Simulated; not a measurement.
# SiTe2 monolayer (1T): phonon inputs changed

Wanted: the effect of changed and faulty phonon settings on SiTe2 monolayer (1T).

Program: an electronic-structure code. Level of theory: DFT PBEsol, scalar-relativistic, plane waves, PAW. Results are calculated unless marked as measured.

**1. Starting point**

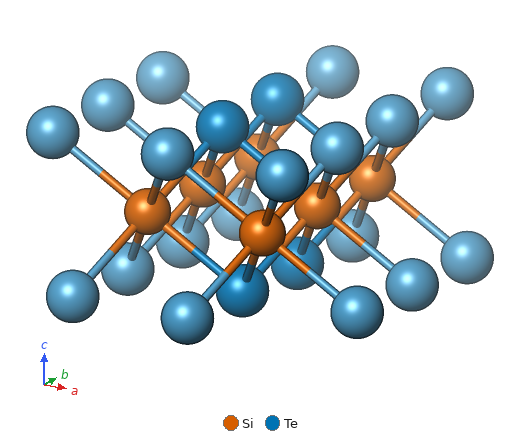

The cell as given, slightly off an axis (silicon orange, tellurium blue). 1×2×1 cells are drawn. Some periodic images of atoms are drawn too.

The cell holds 3 atoms: 1 Si and 2 Te. Its edges and angles: a = 3.739 Å, b = 3.739 Å, c = 30.424 Å, α = 90.0°, β = 90.0°, γ = 120.0°. Vacuum lies along c.

**2. Zone-centre response**

The cell comes from relaxations at this level that are not shown. The zone centre comes first: it holds the modes that light can see, as far as symmetry allows. No field response is asked, since the mesh shows no gap.

Input file input.yaml:

```yaml
crystal:
  lattice:
    - [3.7394202481, 0.0, 0.0]
    - [-1.869710124, 3.2384329303, 0.0]
    - [0.0, 0.0, 30.424]
  atoms:
    - { symbol: Si, position: [0.0, 0.0, 0.328687878] }
    - { symbol: Te, position: [0.3333333333, 0.6666666667, 0.381811638] }
    - { symbol: Te, position: [0.6666666667, 0.3333333333, 0.2755641179] }
  periodic: [true, true, false]
kpoints:
  mp_grid: { grid: [15, 15, 1] }
hamiltonian:
  xc: pbesol
scf:
  occupations: { method: methfessel_paxton, width: 0.15 }
output:
  eigenvalues: true
phonons:
  method: dfpt
```

Started as:

```console
> dft run input.yaml --threads 8 --pin off --max-ram 14336MiB --backend cpu --events-out ev --progress --plain --runs-dir out
```

Numbers of over 12 decimals in the logs are rounded to 6 here.

What it wrote:

```text
Warning: crystal.symmetry: narrowed to the stabiliser of the run's FFT grids — unitary ops 12 → 6. A phonons.method: dfpt run fills in the rows of the dynamical matrix that it does not solve by its symmetry operations, which is exact only for operations that map its FFT grids onto themselves: filled in by any other, the frequencies could depend on the order in which like atoms are typed, or, by more than the grids' own error, on where the crystal sits among the grids' points. Excluded: 6 operations. The run can therefore solve more perturbations, solve them on more k-points, or both, and cost more. [rest of the remark cut]
Engine: dft, aarch64-unknown-linux-gnu
Pseudopotentials: kind: paw
Pseudopotential: Si, paw, valence charge 4, recommended cutoff 420 eV (normal), Si.paw
Pseudopotential: Te, paw, valence charge 16, recommended cutoff 420 eV (normal), Te.paw
Functional definition: PBEsol
  exchange = pbesol_x
  correlation = pbesol_c
Crystal: 3 atoms, lattice volume = 368.430 Å³
Basis set: ecut = 420 eV, 7265 PW (Γ), exchange–correlation on 50×50×432 points (8 copies of the dense FFT grid, shifted against one another)
Bands: 22, of which v1, the nominal top of the filled ones, is band 18 counted from 1 (17 counted from 0)
Symmetry: 12 space group operations
k-points: 64 of 225 (irreducible under 2 space group operations, time reversal used)
Non-local potential: Si, projectors of the file, l = 0: 2, l = 1: 2, l = 2: 2
Non-local potential: Te, projectors of the file, l = 0: 2, l = 1: 2, l = 2: 2, l = 3: 2
PAW form: soft (Blöchl's): semilocal exchange-correlation on the pseudo side does not see the compensation charge
PAW frozen core: Si, regenerated for the run's functional, and the local potential with it (the file was generated under x = pbe(κ = 0.804, μ = 0.219515), c = pbe(β = 0.066725))
PAW frozen core: Te, regenerated for the run's functional, and the local potential with it (the file was generated under x = pbe(κ = 0.804, μ = 0.219515), c = pbe(β = 0.066725))
PAW one-centre angular grid: Si, 110 points (default); XC on 64 Gauss nodes
PAW one-centre angular grid: Te, 590 points (default); XC on 64 Gauss nodes
Initial density: superposition of atomic densities (neutral atoms: chi_scale 0, normalization atom), corrected by the library's trained network
Initial wavefunctions: pseudopotential atomic-orbital guess
Functional: x = pbesol(κ = 0.804, μ = 0.123457), c = pbesol(β = 0.046)
SCF iter   1: F=—  HF=-14424.393290 eV  |F-HF|=—  |Δ(HF+E_count)|=         —  Δρ=1.27e-3  dr2=1.01e-2  ethr=1.77e-3  ⟨swp⟩=14.2  Hψ=11213  notcnv=0
preconditioner: auto → LDOS  [metal: Δε(μ)=0.023 eV  Ē_g=8.521 eV  σ=0.150 eV  W_gap=0.13  n_scr=16 (ndim 8)  ℏωp=7.7 eV  f_vac=0.752  D(μ)=1.59/eV (n_scr^D=8)  β→1.0]
SCF iter   2: F=—  HF=-14424.391418 eV  |F-HF|=—  |Δ(HF+E_count)|=   1.87e-3  S|Δr|=    0.00e0  Δρ=4.36e-4  dr2=1.33e-3  ethr=2.80e-5  ⟨swp⟩=3.4  Hψ=3836  notcnv=0
SCF iter   3: F=—  HF=-14424.391226 eV  |F-HF|=—  |Δ(HF+E_count)|=   1.92e-4  S|Δr|=    0.00e0  Δρ=2.05e-4  dr2=2.67e-4  ethr=3.69e-6  ⟨swp⟩=2.9  Hψ=2985  notcnv=0
SCF iter   4: F=—  HF=-14424.391167 eV  |F-HF|=—  |Δ(HF+E_count)|=   5.81e-5  S|Δr|=    0.00e0  Δρ=6.31e-5  dr2=1.57e-5  ethr=7.41e-7  ⟨swp⟩=3.0  Hψ=3078  notcnv=0
SCF iter   5: F=—  HF=-14424.391162 eV  |F-HF|=—  |Δ(HF+E_count)|=   5.38e-6  S|Δr|=    0.00e0  Δρ=1.27e-5  dr2=1.48e-6  ethr=4.36e-8  ⟨swp⟩=3.0  Hψ=3110  notcnv=0
SCF iter   6: F=—  HF=-14424.391198 eV  |F-HF|=—  |Δ(HF+E_count)|=   3.58e-5  S|Δr|=    0.00e0  Δρ=4.05e-6  dr2=1.05e-7  ethr=4.10e-9  ⟨swp⟩=3.6  Hψ=2752  notcnv=0
SCF iter   7: F=—  HF=-14424.391198 eV  |F-HF|=—  |Δ(HF+E_count)|=   4.59e-8  S|Δr|=    0.00e0  Δρ=5.74e-7  dr2=2.79e-9  ethr=2.91e-10  ⟨swp⟩=3.1  Hψ=2615  notcnv=0
SCF iter   8: F=—  HF=-14424.391198 eV  |F-HF|=—  |Δ(HF+E_count)|=   1.15e-8  S|Δr|=    0.00e0  Δρ=1.29e-7  dr2=5.59e-11  ethr=7.76e-12  ⟨swp⟩=3.2  Hψ=2973  notcnv=0
SCF iter   9: F=-14424.391198 eV  HF=-14424.391198 eV  |F-HF|=7.28e-11  |Δ(HF+E_count)|=   1.22e-9  S|Δr|=    0.00e0  Δρ=1.52e-8  dr2=9.13e-13  ethr=1.00e-12  ⟨swp⟩=15.4  Hψ=11427  notcnv=0
SCF 1 converged in 9 iterations: F = -14424.391198 eV  dr2 = 9.13e-13
  greatest PAW one-centre occupation: 0.998 electrons in one spin orbital (limit 2), on the Te atom at site 2 (counted from 0), in its partial waves of l = 2
DFPT response loops at Γ: preconditioner auto → none (partly filled bands, converged f_vac=0.751); β = 0.50; Broyden in place of MSR1
SCF converged after 9 iterations
Stability not checked: this state was not tested for a lower state beside it, because cold or Methfessel-Paxton smearing, or corrected tetrahedra, fill the levels in a way that the test cannot read (fill_not_monotonic; see scf.lower_state_search)
Free energy (F): -14424.391198 eV
Harris-Foulkes:  -14424.391198 eV  (|F-HF|=7.28e-11)
Internal energy: -14424.390348 eV  (E = F + TS)
E sigma→0 (E₀):  -14424.390985 eV
Entropy (-TS):   -0.000850 eV (-0.283 meV/atom)
Fermi energy:    -4.869084 eV
Step filling:    the computed levels leave a gap of 0.0000 eV = 0.0 smearing widths at the electron count; against every level under it full and every level over it empty, smearing changes F+E_penalty+E_count by -1.841 meV and its σ→0 estimate by -1.629 meV
--- Per-component energies (eV) ---
  E_band       = -991.347888
  E_kinetic    = 403.676592
  E_local      = -58246.192931  (includes V_loc(G=0)·N_el)
  E_nonlocal   = -590.866649
  E_hartree    = 29230.509686
  E_xc         = -302.051621
  E_vxc        = -255.983470  (∫ρ·V_xc dr)
  E_paw        = -9668.161402  (= ΣΔE_a)
  E_vpaw       = -763.000517  (= ΣTr[D̂ρ^β])
  E_aug_tail   = -0.000363  (compensation charges beyond the density's cutoff)
  E_ewald      = 24747.915149
  E_core_change = 0.781191  (= ΣΔE_core)
  E_smearing   = -0.000850  (= −TS)
  E_closure    = -0.000000  (closes the sum)
  Σ components = -14424.391198   (vs F -14424.391198, Δ=0.00e0)
--- Band table (eV; the first three rows and the last of 64) ---
  k-point 0: bands = [... 14 lower, -5.3608, -5.3608, -4.7756, -4.7756, -3.3433, -1.6588, -1.4920, -1.4920]
  k-point 1: bands = [... 14 lower, -6.0567, -5.6391, -5.0926, -4.6349, -2.9258, -1.7240 (-1.7240°), -1.4215, -1.2243]
  k-point 2: bands = [... 14 lower, -6.7505, -6.1117, -5.8767, -4.5643, -2.8157, -1.7505, -1.1876, -0.5992]
  k-point 63: bands = [... 14 lower, -8.8260, -7.9633, -6.9457, -5.7504, -3.6777, -1.8116, -0.3733, 0.2343]
  ° read free of the cell's end (the report's vacuum.weakly_bound_levels)
--- Phonons (Γ-DFPT): 6 representative perturbations + reference, on 64 of 225 k-points (Σ response iterations 22) ---
  ASR residual: 4.286e-5 → 0.000e0 eV/Å²; symmetrization residual: 4.779e-6 eV/Å²
  The last average, over the group as it would stand without the narrowing to the FFT grids, took up to 6.594e-7 eV/Å² of the zone centre's force constants
  ASR residual per site (eV/Å²): 8.19e-6 4.29e-5 4.21e-5
  Γ frequencies (cm⁻¹): 0.00 0.00 0.00 81.99 81.99 147.70 205.73 205.73 304.09
  non-analytic LO–TO correction: not included (Born effective charges unavailable; polar crystals: no LO–TO splitting at Γ)
```

Wall time 47 s (8 threads of Arm Neoverse V2, shared host); peak memory 2.2 GiB; 5.7 min of CPU time.

Numbers from this step:

| Quantity | Value |
| --- | --- |
| gap on the k-mesh | 0 eV |
| sum-rule residual before enforcement | 4.29e-5 eV/Å² |
| point group | -3m |
| area per atom | 4.037 Å² |
| highest optical mode at the zone centre (no LO-TO term) | 304.1 cm⁻¹ |
| lowest optical zone-centre mode | 81.99 cm⁻¹ |

Patterns of degenerate modes are one choice out of their space. Modes at Γ, with each element's share of the kinetic energy:

```
mode  frequency (cm⁻¹)  symmetry  Si %  Te %
   1               0.0  acoustic    10    90
   2               0.0  acoustic    10    90
   3               0.0  acoustic    10    90
   4              82.0        Eg     0   100
   5              82.0        Eg     0   100
   6             147.7       A1g     0   100
   7             205.7        Eu    90    10
   8             205.7        Eu    90    10
   9             304.1       A2u    90    10
```

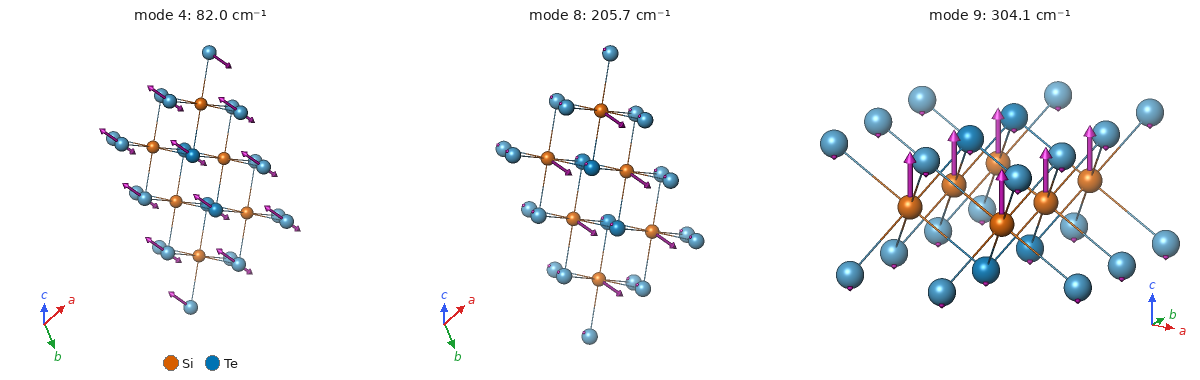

Displacement patterns of modes 4, 8 and 9 at Γ; arrows are exaggerated. 1×2×1 cells are drawn. Some periodic images of atoms are drawn too.

Before it was imposed, the acoustic sum rule was missed by 4.3e-5 eV/Å². Small misses are needed for a sound result but don't prove that mesh and cutoff are converged. The lowest optical mode is real, 82.0 cm⁻¹.

**3. The dispersion**

Stability and thermal properties need the whole zone. Linear response on a 3×3×1 q mesh gives force constants as far as a supercell of that size would.

input.yaml, as its differences from that of step 2:

```diff
@@ -20 +20,10 @@
   method: dfpt
+  qmesh: [3, 3, 1]
+  temperatures: { t_max: 1000, t_step: 50 }
+  qpath:
+    path:
+      - [0.0, 0.0, 0.0]
+      - [0.5, 0.0, 0.0]
+      - [0.33333333, 0.33333333, 0.0]
+      - [0.0, 0.0, 0.0]
+    npoints: 10
```

What it wrote:

```text
[...]
Crystal: 3 atoms, lattice volume = 368.430 Å³
Basis set: ecut = 420 eV, 7265 PW (Γ), exchange–correlation on 50×50×432 points (8 copies of the dense FFT grid, shifted against one another)
Bands: 22, of which v1, the nominal top of the filled ones, is band 18 counted from 1 (17 counted from 0)
Symmetry: 12 space group operations
k-points: 27 of 225 (irreducible under 6 space group operations, time reversal used)
[...]
SCF iter   1: F=—  HF=-14424.393238 eV  |F-HF|=—  |Δ(HF+E_count)|=         —  Δρ=1.28e-3  dr2=9.99e-3  ethr=1.77e-3  ⟨swp⟩=14.0  Hψ=4719  notcnv=0
[...]
SCF iter   9: F=-14424.391198 eV  HF=-14424.391198 eV  |F-HF|=7.28e-12  |Δ(HF+E_count)|=   1.04e-9  S|Δr|=    0.00e0  Δρ=1.56e-8  dr2=9.77e-13  ethr=1.00e-12  ⟨swp⟩=14.9  Hψ=4623  notcnv=0
SCF 1 converged in 9 iterations: F = -14424.391198 eV  dr2 = 9.77e-13
[...]
phonons: the bands overlap, so this run is a metal and interpolates without the dipole-dipole term. If the crystal is really an insulator or semiconductor, its LO-TO splitting is missing
NSCF: frozen V_eff on 27 k-points
WARN: eigensolver did not converge in 7 slots of this pass, the one above among them; of largest residual over every band (k=15): 1 band(s) unlocked (lowest unlocked band 21, counted from 0; max residual 8.72e-5 eV among the unlocked bands, 8.72e-5 eV over every band); of lowest unlocked band (k=3): band 21
[...]
DFPT response loops at q = (0, 0, 0) (fractional): preconditioner auto → none (partly filled bands, converged f_vac=0.751); β = 0.50; Broyden in place of MSR1
[...]
SCF converged after 9 iterations
[...]
Free energy (F): -14424.391198 eV
[...]
Internal energy: -14424.390348 eV  (E = F + TS)
E sigma→0 (E₀):  -14424.390985 eV
Entropy (-TS):   -0.000850 eV (-0.283 meV/atom)
Fermi energy:    -4.869084 eV
[...]
--- Band table (eV; the first three rows and the last of 27) ---
  k-point 0: bands = [... 14 lower, -5.3608, -5.3608, -4.7756, -4.7756, -3.3433, -1.6588, -1.4920, -1.4920]
  k-point 1: bands = [... 14 lower, -6.0567, -5.6391, -5.0926, -4.6349, -2.9258, -1.7240 (-1.7240°), -1.4215, -1.2243]
  k-point 2: bands = [... 14 lower, -6.7505, -6.1117, -5.8767, -4.5643, -2.8157, -1.7505, -1.1876, -0.5992]
  k-point 26: bands = [... 14 lower, -9.4759, -9.3134, -6.3451, -6.3451, -4.2465, -0.7961, -0.7961, -0.2337]
  ° read free of the cell's end (the report's vacuum.weakly_bound_levels)
--- Phonons (Γ-DFPT): 6 representative perturbations + reference (Σ response iterations 22) ---
  ASR residual: 4.460e-5 → 0.000e0 eV/Å²; symmetrization residual: 2.036e-6 eV/Å²
[...]
ASR residual per site (eV/Å²): 3.93e-6 4.46e-5 4.26e-5
  Γ frequencies (cm⁻¹): 0.00 0.00 0.00 81.99 81.99 147.70 205.73 205.73 304.09
--- Phonons (arbitrary-q DFPT): 3 irreducible q on the 3×3×1 mesh ---
  q = [0.0000, 0.0000, 0.0000] (star 1, of the zone-centre solve; hermiticity 4.73e-7, symmetrization 3.93e-11, taken by the last average 9.78e-8): -0.00 0.00 0.00 81.99 81.99 147.70 205.73 205.73 304.09
  q = [0.0000, 0.3333, 0.0000] (star 6, 9 solved perturbations on 120 of 225 k-point pairs; hermiticity 8.74e-7, symmetrization 1.76e-10, taken by the last average 1.65e-7): 44.59 44.63 73.91 87.80 113.84 126.63 229.11 251.18 299.55
  q = [0.3333, 0.3333, 0.0000] (star 2, 6 solved perturbations in 498 linear systems a pass and spin channel, the states on 120 of 225 k-point pairs; hermiticity 9.59e-7, symmetrization 2.49e-7, taken by the last average 4.02e-7): 53.50 103.51 104.48 104.48 108.06 108.06 223.19 278.88 278.88
  sum rule: each row above includes the acoustic sum rule's correction from the zone centre's row sums; it moved no ω² by more than (0.31 cm⁻¹)²
  mesh force constants: q→R imaginary residual 0.00e0; ASR residual 4.460e-5 → 0.000e0 eV/Å²; symmetrization residual 7.994e-15 eV/Å²
  interpolated dispersion: 31 rows × 9 modes
  density of states and harmonic sums: on the 21×21×1 q-mesh, interpolated from the force constants of a 3×3×1 supercell (no non-analytic term)
  largest difference from the sums on the solved wave vectors: F 3.63e-2 eV, S 4.69e-5 and C_V 1.06e-5 eV/K
  zero-point energy: 0.078696 eV/cell   skipped modes (ω ≤ 0): 14, of them read as no rigid motion or as one in doubt: 11 (2.041e-1 modes/cell left out, lowest -24.75 cm⁻¹)   left out of the sums: 2.34e-2 of the cell's modes: C_V's classical limit lies that fraction below 3 k_B per atom; for a crystal, a wire or a layer, F and S can be off by more, and a phonons.interpolated_qmesh denser along its periods is the remedy for the sampling
```

It took 3.4 min on 8 threads; peak memory 2.8 GiB; 26 min of CPU time.

This step gave:

```yaml
sum_rule_residual_before_enforcement: 4.46e-5 eV/Å²
lowest_frequency_on_the_path: -24.48 cm⁻¹
highest_frequency_on_the_path_or_at_a_solved_wavevector: 320.5 cm⁻¹
lowest_mode_on_the_q_mesh_acoustic_modes_at_gamma_apart: 44.59 cm⁻¹
```

Frequencies (cm⁻¹) solved at each irreducible wavevector; negative means imaginary. Frequencies by wavevector, by row:

```
q in reciprocal lattice units  star  mode 1  mode 2  mode 3  mode 4  mode 5  mode 6  mode 7  mode 8  mode 9
                        0 0 0     1       0       0       0      82      82   147.7   205.7   205.7   304.1
                   0 0.3333 0     6    44.6    44.6    73.9    87.8   113.8   126.6   229.1   251.2   299.6
              0.3333 0.3333 0     2    53.5   103.5   104.5   104.5   108.1   108.1   223.2   278.9   278.9
```

Symmetry leaves 3 wavevectors to solve. The lowest mode among them, the acoustic zeros apart, lies at q = (0, 0.333, 0) and is real, 44.6 cm⁻¹. Between them the interpolated path dips to 24i cm⁻¹.

[end of part 1 of 2]

[Logs are printed without paths, hosts, clocks, repeated set-up lines and the standing remarks that a program may print on its own settings, such as how far it seeks lower states.]

[Hosts, paths, dates, database ids (printed as entryN), source tags and the programs' standing remarks are cut or masked in the printed files.]
